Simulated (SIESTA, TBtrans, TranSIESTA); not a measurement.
**Transport through graphene, current along armchair, 3 cells wide; a Co atom over a ring**

How does graphene, current along armchair, 3 cells wide; a Co atom over a ring carry current as the voltage rises? The current runs along the third cell vector; the first and last atoms are layers of the leads.

Calculated with SIESTA 5.4.2, TranSIESTA 5.4.2 and TBtrans 5.4.2; PBE, numerical atomic orbitals (SZ), PseudoDojo norm-conserving files converted to PSML; Green functions with half-infinite leads, in the first sound run; inputs show where later runs differ.

### 1. Starting point

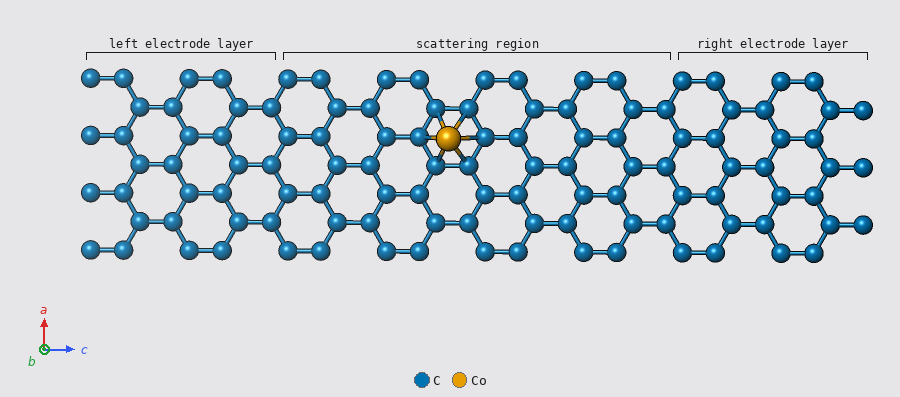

Start, viewed from the side, with the c axis across the page; carbon blue, cobalt orange. Some periodic images of atoms are drawn too.

The cell holds 97 atoms: 96 C and 1 Co. Cell: a = 7.380 Å, b = 12.000 Å, c = 34.087 Å, α = 90.0°, β = 90.0°, γ = 90.0°. Regions: left electrode layer, 24 atoms (24 C); scattering region, 49 atoms (48 C and 1 Co); right electrode layer, 24 atoms (24 C). Vacuum lies along b. The structure's axis is c.

### 2. The electrode

First the electrode alone: a periodic run of one principal layer, saved for the self-energies. Its Fermi level is the reference for all that follows.

File ELEC.fdf:

```
SystemLabel ELEC
NumberOfAtoms 24
NumberOfSpecies 2
%block ChemicalSpeciesLabel
  1 6 C
  2 27 Co
%endblock ChemicalSpeciesLabel
LatticeConstant 1.0 Ang
%block LatticeVectors
  7.380000 0.000000 0.000000
  0.000000 12.000000 0.000000
  0.000000 0.000000 8.521690
%endblock LatticeVectors
AtomicCoordinatesFormat Ang
%block AtomicCoordinatesAndAtomicSpecies
  0.000000 6.000000 0.355141 1
  2.460000 6.000000 0.355141 1
  4.920000 6.000000 0.355141 1
  0.000000 6.000000 1.775281 1
  2.460000 6.000000 1.775281 1
  4.920000 6.000000 1.775281 1
  1.230000 6.000000 2.485564 1
  3.690000 6.000000 2.485564 1
  6.150000 6.000000 2.485564 1
  1.230000 6.000000 3.905704 1
  3.690000 6.000000 3.905704 1
  6.150000 6.000000 3.905704 1
  0.000000 6.000000 4.615986 1
  2.460000 6.000000 4.615986 1
  4.920000 6.000000 4.615986 1
  0.000000 6.000000 6.036126 1
  2.460000 6.000000 6.036126 1
  4.920000 6.000000 6.036126 1
  1.230000 6.000000 6.746409 1
  3.690000 6.000000 6.746409 1
  6.150000 6.000000 6.746409 1
  1.230000 6.000000 8.166549 1
  3.690000 6.000000 8.166549 1
  6.150000 6.000000 8.166549 1
%endblock AtomicCoordinatesAndAtomicSpecies
%block DM.InitSpin
%endblock DM.InitSpin
XC.Functional GGA
XC.Authors PBE
PAO.BasisSize SZ
PAO.EnergyShift 0.01 Ry
PAO.SplitNorm 0.15
Mesh.Cutoff 300 Ry
ElectronicTemperature 300 K
Spin polarized
MaxSCFIterations 200
SCF.MustConverge true
SCF.DM.Tolerance 0.0001
SCF.H.Tolerance 0.001 eV
SCF.Mixer.Method Pulay
SCF.Mixer.Weight 0.05
SCF.Mixer.History 10
WriteMullikenPop 1
%block kgrid.MonkhorstPack
  10 0 0 0.0
  0 1 0 0.0
  0 0 12 0.0
%endblock kgrid.MonkhorstPack
Diag.ParallelOverK true
TS.HS.Save true
TS.DE.Save true
```

Launch:

```sh
OMP_NUM_THREADS=1 mpirun -n 4 siesta ELEC.fdf > main.lead.out
```

Output:

```text
[set-up: chosen lines alone; mixer, timer, moment and ruler lines and repeats of a warning are left out throughout]
                           *  WELCOME TO SIESTA  *
reinit: Reading from file ELEC.fdf
*** WARNING:  FDF module: fdf_read: block DM.InitSpin is empty...
reinit: System Label: ELEC
Semicore shell(s) with  8 electrons included in the valence for Co
%block PAO.Basis                 # Define Basis set
# WARNING: This information might be incomplete!
C                     2                    # Species label, number of l-shells
 n=2   0   1                         # n, l, Nzeta
   4.484
   1.000
 n=2   1   1                         # n, l, Nzeta
   5.436
   1.000
Co                    4                    # Species label, number of l-shells
 n=3   0   1                         # n, l, Nzeta
   2.290
   1.000
 n=4   0   1                         # n, l, Nzeta
   6.393
   1.000
 n=3   1   1                         # n, l, Nzeta
   2.537
   1.000
 n=3   2   1                         # n, l, Nzeta
   3.921
   1.000
%endblock PAO.Basis
siesta: System type = slab
initatomlists: Number of atoms, orbitals, and projectors:     24    96   192
redata: Spin configuration                          = collinear
redata: Mesh Cutoff                                 =   300.0000 Ry
redata: Max. number of SCF Iter                     =      200
Total number of electrons:    96.000000
siesta: k-grid: Number of k-points = 66
Attempting to read DM from file... Failed...
InitMesh: MESH = 80 x 128 x 90 = 921600
InitMesh: Mesh cutoff (required, used) =   300.000   308.273 Ry
[...]
iscf     Eharris(eV)        E_KS(eV)     FreeEng(eV)     dDmax    Ef(eV) dHmax(eV)
   scf:    1    -3847.004981    -3892.146667    -3892.147861  0.683801 -5.381030  1.629686
   scf:    2    -3892.148409    -3892.147538    -3892.148732  0.000222 -5.446810  1.547742
   scf:    3    -3892.163482    -3892.155544    -3892.156738  0.004180 -6.689769  0.001352
   scf:    4    -3892.155544    -3892.155544    -3892.156738  0.000013 -6.690477  0.000614
SCF Convergence by DM+H criterion
max |DM_out - DM_in|         :     0.0000129534
max |H_out - H_in|      (eV) :     0.0006136533
SCF cycle converged after 4 iterations
[...]
siesta: E_KS(eV) =            -3892.1555
[...]
Max    0.011610    constrained
[...]
siesta: Final energy (eV):
siesta:  Band Struct. =   -1564.741660
siesta:       Kinetic =    2489.665975
siesta:       Hartree =    9557.747181
siesta:         Edftu =       0.000000
siesta:       Eso     =       0.000000
siesta:    Ext. field =       0.000000
siesta:         Exch. =   -1231.431692
siesta:         Corr. =    -122.925676
siesta:     Bulk bias =       0.000000
siesta:   Exch.-corr. =   -1354.357368
siesta:  Ion-electron =  -21694.568728
siesta:       Ion-ion =    7109.357396
siesta:       Ekinion =       0.000000
siesta: D3 dispersion =       0.000000
siesta:         Total =   -3892.155544
siesta:         Fermi =      -6.690477
[...]
WARNING: BASIS_ENTHALPY and BASIS_HARRIS_ENTHALPY files are deprecated. They will be removed in future releases.
[...]
Mulliken Atomic Populations:
Atom #   charge [q] valence [e]      Sz [e]  Species
     1    -0.000000    4.000000    0.000000  C
     2     0.000002    3.999998    0.000000  C
     3     0.000002    3.999998    0.000000  C
     4    -0.000003    4.000003    0.000000  C
     5    -0.000001    4.000001    0.000000  C
     6    -0.000001    4.000001    0.000000  C
     7    -0.000001    4.000001    0.000000  C
     8    -0.000003    4.000003    0.000000  C
     9    -0.000001    4.000001    0.000000  C
    10     0.000002    3.999998    0.000000  C
    11    -0.000000    4.000000    0.000000  C
    12     0.000002    3.999998    0.000000  C
    13    -0.000000    4.000000    0.000000  C
    14     0.000002    3.999998    0.000000  C
    15     0.000002    3.999998    0.000000  C
    16    -0.000003    4.000003    0.000000  C
    17    -0.000001    4.000001    0.000000  C
    18    -0.000001    4.000001    0.000000  C
    19    -0.000001    4.000001    0.000000  C
    20    -0.000003    4.000003    0.000000  C
    21    -0.000001    4.000001    0.000000  C
    22     0.000002    3.999998    0.000000  C
    23    -0.000000    4.000000    0.000000  C
    24     0.000002    3.999998    0.000000  C
-------------------------------------------
 Total    -0.000000                0.000000
[...]
Job completed
Job completed
```

Wall time 3.5 s (4 MPI ranks of Intel Xeon Platinum 8488C (Sapphire Rapids), shared host); peak memory 0.8 GiB.

Numbers from this step:

```
free energy                                    : -3892.1567 eV
Fermi energy                                   : -6.690 eV
orbitals                                       : 96
largest coupling past the next principal layer : 0 eV
```

SIESTA lists orbital radii in bohr. The longest on the lead's atoms, 5.44 bohr, is 2.88 Å, so two such orbitals overlap up to 5.75 Å; the nearest atoms of layers two apart are 9.31 Å apart. The projectors of the pseudopotentials let the Hamiltonian reach a little farther than the overlap.

The open system couples each principal layer to its neighbours alone. The stored Hamiltonian has no element past the next layer.

### 3. Self-consistent junction, 0 V

This step: PBE, numerical atomic orbitals (SZ), PseudoDojo norm-conserving files converted to PSML; open system by non-equilibrium Green functions (TranSIESTA 5.4.2).

Now the junction itself. A periodic cycle gives a start, then the density is found from Green functions with open boundaries, summed on a complex contour that starts below the deepest valence shell.

File DEV.fdf:

```
SystemLabel DEV
NumberOfAtoms 97
NumberOfSpecies 2
%block ChemicalSpeciesLabel
  1 6 C
  2 27 Co
%endblock ChemicalSpeciesLabel
LatticeConstant 1.0 Ang
%block LatticeVectors
  7.380000 0.000000 0.000000
  0.000000 12.000000 0.000000
  0.000000 0.000000 34.086760
%endblock LatticeVectors
AtomicCoordinatesFormat Ang
%block AtomicCoordinatesAndAtomicSpecies
  0.000000 6.000000 0.355141 1
  2.460000 6.000000 0.355141 1
  4.920000 6.000000 0.355141 1
  0.000000 6.000000 1.775281 1
  2.460000 6.000000 1.775281 1
  4.920000 6.000000 1.775281 1
  1.230000 6.000000 2.485564 1
  3.690000 6.000000 2.485564 1
  6.150000 6.000000 2.485564 1
  1.230000 6.000000 3.905704 1
  3.690000 6.000000 3.905704 1
  6.150000 6.000000 3.905704 1
  0.000000 6.000000 4.615986 1
  2.460000 6.000000 4.615986 1
  4.920000 6.000000 4.615986 1
  0.000000 6.000000 6.036126 1
  2.460000 6.000000 6.036126 1
  4.920000 6.000000 6.036126 1
  1.230000 6.000000 6.746409 1
  3.690000 6.000000 6.746409 1
  6.150000 6.000000 6.746409 1
  1.230000 6.000000 8.166549 1
  3.690000 6.000000 8.166549 1
  6.150000 6.000000 8.166549 1
  0.000000 6.000000 8.876831 1
  2.460000 6.000000 8.876831 1
  4.920000 6.000000 8.876831 1
  0.000000 6.000000 10.296971 1
  2.460000 6.000000 10.296971 1
  4.920000 6.000000 10.296971 1
[... 61 atom lines left out ...]
  1.230000 6.000000 32.311479 1
  3.690000 6.000000 32.311479 1
  6.150000 6.000000 32.311479 1
  1.230000 6.000000 33.731618 1
  3.690000 6.000000 33.731618 1
  6.150000 6.000000 33.731618 1
%endblock AtomicCoordinatesAndAtomicSpecies
%block DM.InitSpin
  45 0.50
  46 2.00
  56 0.50
  58 0.50
  60 0.50
%endblock DM.InitSpin
XC.Functional GGA
XC.Authors PBE
PAO.BasisSize SZ
PAO.EnergyShift 0.01 Ry
PAO.SplitNorm 0.15
Mesh.Cutoff 300 Ry
ElectronicTemperature 300 K
Spin polarized
MaxSCFIterations 200
SCF.MustConverge true
SCF.DM.Tolerance 0.002
SCF.H.Tolerance 0.03 eV
TS.SCF.DM.Tolerance 0.0001
TS.SCF.H.Tolerance 2.205e-04 Ry
SCF.Mixer.Method Pulay
SCF.Mixer.Weight 0.05
SCF.Mixer.History 10
WriteMullikenPop 1
%block kgrid.MonkhorstPack
  10 0 0 0.0
  0 1 0 0.0
  0 0 2 0.0
%endblock kgrid.MonkhorstPack
%block TS.Elecs
  Left
  Right
%endblock TS.Elecs
%block TS.Elec.Left
  HS ELEC.TSHS
  DM-init bulk
  chemical-potential Left
  semi-inf-direction -A3
  electrode-position 1
  bulk true
  Eta 0.0001 eV
  Out-of-core true
  tbt.Out-of-core false
%endblock TS.Elec.Left
%block TS.Elec.Right
  HS ELEC.TSHS
  DM-init bulk
  chemical-potential Right
  semi-inf-direction +A3
  electrode-position end -1
  bulk true
  Eta 0.0001 eV
  Out-of-core true
  tbt.Out-of-core false
%endblock TS.Elec.Right
%block TS.ChemPots
  Left
  Right
%endblock TS.ChemPots
%block TS.ChemPot.Left
  mu V/2
  contour.eq
    begin
      C-Left
      T-Left
    end
%endblock TS.ChemPot.Left
%block TS.Contour.C-Left
  part circle
  from -120.0 eV + V/2 to -10 kT + V/2
  points 40
  method g-legendre
%endblock TS.Contour.C-Left
%block TS.Contour.T-Left
  part tail
  from prev to inf
  points 10
  method g-fermi
%endblock TS.Contour.T-Left
%block TS.ChemPot.Right
  mu -V/2
  contour.eq
    begin
      C-Right
      T-Right
    end
%endblock TS.ChemPot.Right
%block TS.Contour.C-Right
  part circle
  from -120.0 eV - V/2 to -10 kT - V/2
  points 40
  method g-legendre
%endblock TS.Contour.C-Right
%block TS.Contour.T-Right
  part tail
  from prev to inf
  points 10
  method g-fermi
%endblock TS.Contour.T-Right
TS.Elecs.Neglect.Principal true
TS.Contours.Eq.Pole 2.5 eV
%block TS.Contours.nEq
  neq
%endblock TS.Contours.nEq
%block TS.Contour.nEq.neq
  part line
  from -|V|/2 - 5 kT to |V|/2 + 5 kT
  delta 0.02 eV
  method mid-rule
%endblock TS.Contour.nEq.neq
SaveElectrostaticPotential true
DM.UseSaveDM true
SolutionMethod transiesta
TS.Voltage 0 eV
TS.SCF.dQ.Converge false
TS.Contours.nEq.Eta 0.005 eV
```

Launch:

```sh
OMP_NUM_THREADS=1 mpirun -n 4 siesta DEV.fdf > main.scf0.out
```

Output:

```text
[the stored log is cut in its middle, and the cycles with open boundaries fall in the cut; a charge line ahead of the cut is that of the start]
[set-up: chosen lines alone; mixer, timer, moment and ruler lines and repeats of a warning are left out throughout]
                           *  WELCOME TO SIESTA  *
reinit: Reading from file DEV.fdf
reinit: System Label: DEV
Semicore shell(s) with  8 electrons included in the valence for Co
# WARNING: This information might be incomplete!
siesta: System type = slab
initatomlists: Number of atoms, orbitals, and projectors:     97   394   786
redata: Spin configuration                          = collinear
redata: Mesh Cutoff                                 =   300.0000 Ry
redata: Max. number of SCF Iter                     =      200
Total number of electrons:   401.000000
siesta: k-grid: Number of k-points = 12
Electrode: Left has very few k-points in the semi-infinite direction, at least 20 is recommended.
ts: Voltage                                         =    0.0000 Volts
ts: Electronic temperature                          =  300.000000 K
ts: Solution method                                 =    BTD
ts:           >> Electrodes <<
ts: >> Left
ts:   Semi-infinite direction for electrode         = negative wrt. E3
ts:   Chemical shift                                =    0.000000 eV
ts:   Electronic temperature                        =  300.000000 K
ts:   Bulk H, S in electrode region                 =    T
ts: >> Right
ts:   Semi-infinite direction for electrode         = positive wrt. E3
ts:   Chemical shift                                =    0.000000 eV
ts:   Electronic temperature                        =  300.000000 K
ts:   Bulk H, S in electrode region                 =    T
ts:            >> Residual contour <<
ts:    Number of poles                              =   16
ts:          >> Equilibrium contour <<
 Left principal cell is perfect!
 Right principal cell is perfect!
Attempting to read DM, EDM from TSDE file... Failed...
Attempting to read DM from file... Failed...
transiesta: Initialization run using siesta
InitMesh: MESH = 80 x 128 x 360 = 3686400
InitMesh: Mesh cutoff (required, used) =   300.000   308.273 Ry
[...]
iscf     Eharris(eV)        E_KS(eV)     FreeEng(eV)     dDmax    Ef(eV) dHmax(eV)
   scf:    1   -18164.331232   -19272.140315   -19272.164616  0.992751 -3.844566185.081859
   scf:    2   -19210.759676   -19658.840782   -19658.852619  0.950809 -6.601149 74.787634
   scf:    3   -19715.452699   -19689.558823   -19689.565753  0.094425 -6.364979 53.456500
   scf:    4   -19727.766822   -19725.351567   -19725.370654  0.671234 -5.370288  1.550978
   scf:    5   -19682.859233   -19710.930950   -19710.953540  0.429107 -6.346230 33.345885
   scf:    6   -19614.732783   -19669.467606   -19669.477118  0.332401 -7.260661 68.581736
   scf:    7   -19683.969697   -19720.736464   -19720.745790  0.903712 -5.979824 19.852878
   scf:    8   -19616.931533   -19679.434726   -19679.449912  0.772510 -5.632002 61.072494
   scf:    9   -19736.723234   -19724.725311   -19724.733749  0.795020 -6.200880  8.499536
   scf:   10   -19725.374121   -19725.068758   -19725.077965  0.011929 -6.248394  6.737741
   scf:   11   -19723.018027   -19725.066051   -19725.081546  0.154758 -6.546479  6.583212
   scf:   12   -19725.785669   -19725.618264   -19725.631599  0.070410 -6.457597  1.038871
   scf:   13   -19722.375041   -19724.606046   -19724.615642  0.109216 -6.351589  9.024432
   scf:   14   -19725.703641   -19725.220536   -19725.231097  0.025696 -6.395997  5.650749
   scf:   15   -19725.725641   -19725.517317   -19725.528890  0.027228 -6.431184  2.900212
   scf:   16   -19725.678680   -19725.622636   -19725.634837  0.020282 -6.421646  1.253263
   scf:   17   -19725.619519   -19725.621524   -19725.633724  0.001427 -6.411813  1.300716
   scf:   18   -19725.643436   -19725.634705   -19725.647085  0.007062 -6.428493  0.675251
   scf:   19   -19725.637029   -19725.635982   -19725.648396  0.001057 -6.427569  0.565545
   scf:   20   -19725.638759   -19725.637478   -19725.649931  0.001623 -6.431936  0.403875
   scf:   21   -19725.639441   -19725.639114   -19725.651689  0.004705 -6.437838  0.044697
   scf:   22   -19725.638936   -19725.639077   -19725.651684  0.001419 -6.439160  0.065119
   scf:   23   -19725.638821   -19725.638966   -19725.651595  0.001299 -6.440354  0.116177
   scf:   24   -19725.639211   -19725.639139   -19725.651738  0.000969 -6.439061  0.024947
SCF Convergence by DM+H criterion
max |DM_out - DM_in|         :     0.0009686604
max |H_out - H_in|      (eV) :     0.0249469929
SCF cycle converged after 24 iterations
[...]
*  WELCOME TO TRANSIESTA  *
[...]
transiesta: Initializing bulk DM in electrodes.
[...]
[... cut ...]
[...]
transiesta: Charge distribution, target =    401.00000
Total charge                  [Q]  :    201.30467    199.66839    400.97306
Device                        [D]  :    102.86399    101.22991
Left                          [E1] :    45.59062     45.59062
Left                 / device [C1] :     2.42745      2.42622
Right                         [E2] :    45.59062     45.59062
Right                / device [C2] :     2.42261      2.42164
Other                         [O]  :      2.40938      2.40938
Excess charge                [dQ]  : -2.69392E-02
[...]
siesta: Final energy (eV):
siesta:  Band Struct. =   -7002.051943
siesta:       Kinetic =   11936.876565
siesta:       Hartree =   43149.178763
siesta:         Edftu =       0.000000
siesta:       Eso     =       0.000000
siesta:    Ext. field =       0.000000
siesta:         Exch. =   -5674.451053
siesta:         Corr. =    -527.448577
siesta:     Bulk bias =       0.000000
siesta:   Exch.-corr. =   -6201.899630
siesta:  Ion-electron =  -98737.030672
siesta:       Ion-ion =   30125.656850
siesta:       Ekinion =       0.000000
siesta: D3 dispersion =       0.000000
siesta:         Total =  -19727.218125
ts:         E-dN  =       0.000000
ts:     Band Stru =   -3975.696340
ts:       Kinetic =    7039.765419
ts:      Ion-elec =  -98523.642043
ts:         Total =  -24410.940642
siesta:         Fermi =      -6.439061
[...]
WARNING: BASIS_ENTHALPY and BASIS_HARRIS_ENTHALPY files are deprecated. They will be removed in future releases.
[...]
dhscf: Vacuum level (max, mean) =    0.323482   -0.187203 eV
[...]
Job completed
Job completed
```

The job ended after 2 min (4 MPI ranks; peak memory 1.4 GiB).

This step gave:

* orbitals: 394
* excess charge of the open region: -0.0269 e

Mulliken moment by element, in μB:

```
element  atoms  mean  spread (r.m.s.)  least  largest
      C     96  0.00             0.00  -0.01     0.00
     Co      1  1.85             0.00   1.85     1.85
```

The atoms farthest from the mean of their element:

```
atom        x, y, z (Å)  Mulliken moment (μB)
 C49  6.15, 6.00, 16.69                 -0.01
 C44  3.69, 6.00, 15.27                 -0.01
 C48  3.69, 6.00, 16.69                 -0.01
 C45  6.15, 6.00, 15.27                 -0.01
 C52  4.92, 6.00, 17.40                 -0.01
 C59  1.23, 6.00, 20.95                 -0.01
 C42  4.92, 6.00, 14.56                 -0.01
 C31  1.23, 6.00, 11.01                 -0.01
```

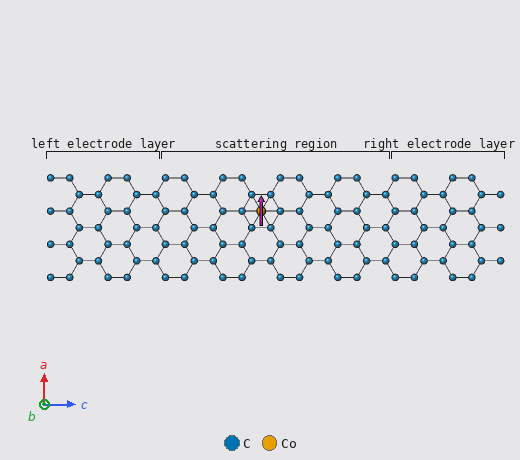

Mulliken moment as arrows, the longest 1.85 μB. Up and down stand for the sign. Arrows give size and sign along the axis of quantisation, drawn up and down the page. Some periodic images of atoms are drawn too.

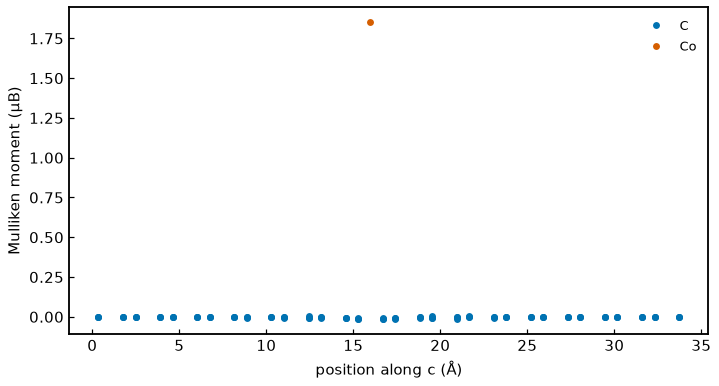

Mulliken moment along the cell.

The open region is not held to a fixed charge; it ends 0.027 electron under neutrality, which is small. The largest force on an atom between the electrode layers and over 3 Å from them is 2.2 eV/Å, so this geometry lies well off its minimum at this level.

(Part 1 of 5 ends here.)

[Logs are printed without paths, hosts, clocks, repeated set-up lines and the standing remarks that a program may print on its own settings, such as how far it seeks lower states.]

[Hosts, paths, dates, database ids (printed as entryN), source tags and the programs' standing remarks are cut or masked in the printed files.]

[The hand estimate by Mott's formula is printed only where it lies within 25 % of the full integral.]
